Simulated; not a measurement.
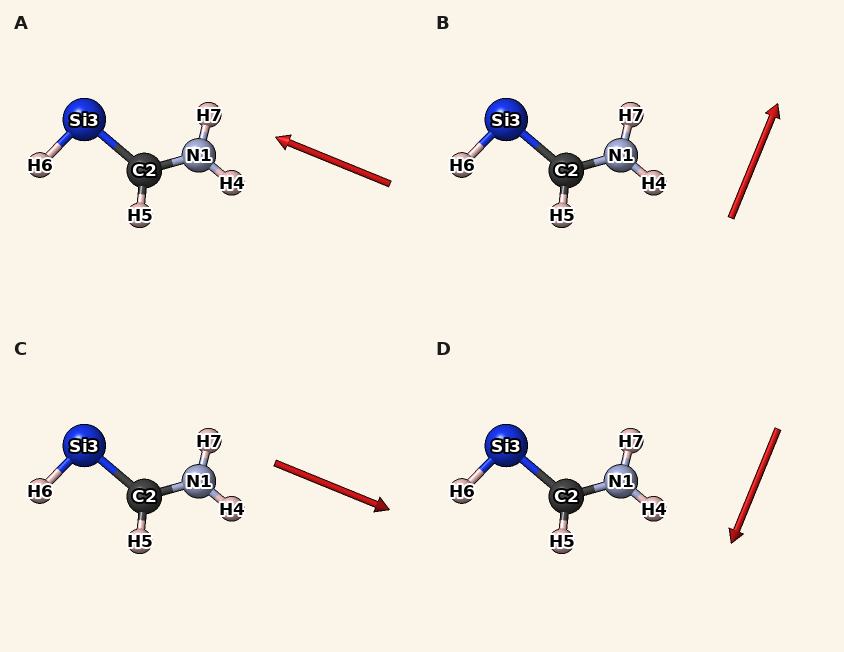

The same molecule four times, each with an arrow. The species is neutral and a spin doublet. Computed geometry: PBE0-D4/def2-TZVP optimisation. No frequency run is at hand to confirm it as a minimum. Properties computed with UKS PBE0-D4/def2-TZVP.

**Which arrow points along the dipole moment, from the negative to the positive end?**

C. The dipole moment is 4.46 D; it points from the side of H6 to the side of H4 (the outermost atoms at the two ends).

The PBE0-D4/def2-TZVP run behind this (7 atoms in its input) took 25 s (wall time) on 2 threads of Arm Neoverse V1. The host was shared with other jobs. The program was a development build.
